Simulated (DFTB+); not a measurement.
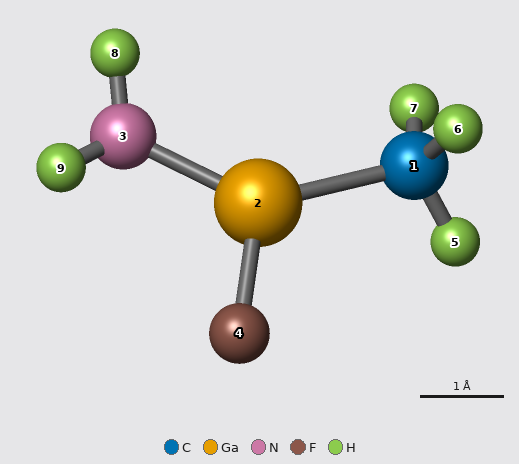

*The input geometry (ball-and-stick view, seen at a tilt; atoms are numbered from 1 in the order of the input). Sticks mark near contacts.*

## Single-point calculation of CH5FGaN

- system: CH5FGaN, SMILES [CH3][Ga]([NH2])[F]
- method: GFN1-xTB, R-SCC, dispersion built in (DFTB+ 25.1)

The geometry comes from this level: GFN2-xTB.

**Input (dftb_in.hsd)**
```
Geometry = GenFormat {
  9 C
  C Ga N F H
     1  1     -0.339890      1.553620     -0.410530
     2  2      0.231370     -0.382440     -0.274200
     3  3     -0.044950     -1.738450      0.938980
     4  4      1.087280     -1.027350     -1.673410
     5  5     -0.541610      1.772360     -1.459160
     6  5      0.463100      2.203270     -0.063300
     7  5     -1.231680      1.731790      0.187090
     8  5     -0.167300     -1.554660      1.926590
     9  5      0.543680     -2.558140      0.827940
}

Hamiltonian = xTB {
  Method = "GFN1-xTB"
  MaxSCCIterations = 100
  Mixer = DIIS {
    InitMixingParameter = 0.05
  }
}

Options {
  WriteResultsTag = Yes
}

InputVersion = 25.1
```

Command:
```bash
dftb+ > run.log
```

**The program's output**
```
|  DFTB+ development version (commit: a23bfb2)

Reading input file 'dftb_in.hsd'
Parser version: 14

--------------------------------------------------------------------------------

Processed input in HSD format written to 'dftb_pin.hsd'

Starting initialization...
--------------------------------------------------------------------------------
OpenMP threads:              1
Chosen random seed:          1617722609
Current stacksize:           unlimited
Mode:                        Static calculation
Self consistent charges:     Yes
SCC-tolerance:                 0.100000E-04
Max. scc iterations:                    100
Shell resolved Hubbard:      Yes
Spin polarisation:           No
Nr. of up electrons:            12.000000
Nr. of down electrons:          12.000000
Periodic boundaries:         No
Electronic solver:           Relatively robust
Mixer:                       DIIS mixer
Mixing parameter:                  0.050000
Nr. of chrg. vectors to mix:              6
Max. SCC-cycles:                        100
tblite library version:      0.3.0
-> parametrization:          GFN1-xTB
-> repulsion:                Yes
-> dispersion:               Yes
-> halogen bonding:          Yes
-> electrostatics:           Yes
   -> isotropic:             Yes
   -> anisotropic:           No
   -> third-order:           Yes
Electronic temperature:              0.950045E-03 H      0.258520E-01 eV
Initial charges:             Set automatically (system chrg:   0.000E+00)
Included shells:             C:  s, p
                            Ga:  s, p, d
                             N:  s, p
                             F:  s, p
                             H:  s, s2
Extra options:
                             Mulliken analysis

--------------------------------------------------------------------------------

***  Geometry step: 0

 iSCC Total electronic   Diff electronic      SCC error
    1   -0.14468744E+02    0.00000000E+00    0.15296787E+01
    2   -0.14291235E+02   -0.14468744E+02    0.23308037E+01
    3   -0.14428338E+02    0.17750863E+00    0.10003585E+01
    4   -0.14497311E+02   -0.13710226E+00    0.71781111E+00
    5   -0.14533847E+02   -0.68973117E-01    0.44894641E+00
    6   -0.14542844E+02   -0.36536595E-01    0.41573493E+00
    7   -0.14612061E+02   -0.89964101E-02    0.92320505E-01
    8   -0.14601831E+02   -0.69217734E-01    0.19027223E+00
    9   -0.14532187E+02    0.10230781E-01    0.44835092E+00
   10   -0.14606865E+02    0.69643510E-01    0.12459435E+00
   11   -0.14611799E+02   -0.74678112E-01    0.66183023E-01
   12   -0.14611424E+02   -0.49338669E-02    0.73016899E-01
   13   -0.14613346E+02    0.37483421E-03    0.23352437E-01
   14   -0.14613055E+02   -0.19215163E-02    0.34518167E-01
   15   -0.14613483E+02    0.29050422E-03    0.14547066E-01
   16   -0.14613573E+02   -0.42798234E-03    0.77754424E-04
   17   -0.14613573E+02   -0.89335722E-04    0.44476370E-04
   18   -0.14613573E+02   -0.93303676E-09    0.15317339E-05

Total Energy:                      -14.5106801350 H         -394.8557 eV
Extrapolated to 0K:                -14.5106801350 H         -394.8557 eV
Total Mermin free energy:          -14.5106801350 H         -394.8557 eV
Force related energy:              -14.5106801350 H         -394.8557 eV

--------------------------------------------------------------------------------
--------------------------------------------------------------------------------
SCC                                    +       0.02 ( 86.2%)       0.04 ( 92.1%)
--------------------------------------------------------------------------------
Missing                                +       0.00 ( 13.8%)       0.00 (  7.9%)
Total                                  =       0.02 (100.0%)       0.04 (100.0%)
--------------------------------------------------------------------------------
```

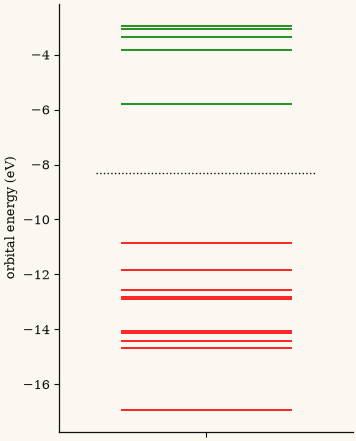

*Orbital energies near the frontier; the dotted line parts filled from empty levels, and levels within 0.02 eV of each other stand side by side.*

Highest filled −10.85 eV, lowest empty −5.78 eV, 5.07 eV apart.

**Key numbers**

| quantity | value |
| --- | --- |
| outcome | converged |
| total energy | −14.510680 hartree |
| basis functions | 31 |
| HOMO | −10.85 eV |
| LUMO | −5.78 eV |
| dipole moment | 3.70 D |
| hardware | 1 thread of Intel Xeon @ 2.50GHz (Skylake/Cascade Lake), 144 GiB of memory available, shared host |
| peak memory | 0.073 GiB |

**Notes**

Settings chosen away from the usual ones: mixer_damping.

Timing: the DFTB+ run behind this (9 atoms in its input) needed 0.1 s on one thread of Intel Xeon Platinum 8259CL (Skylake/Cascade Lake). The machine was shared with other jobs, which can slow a run.
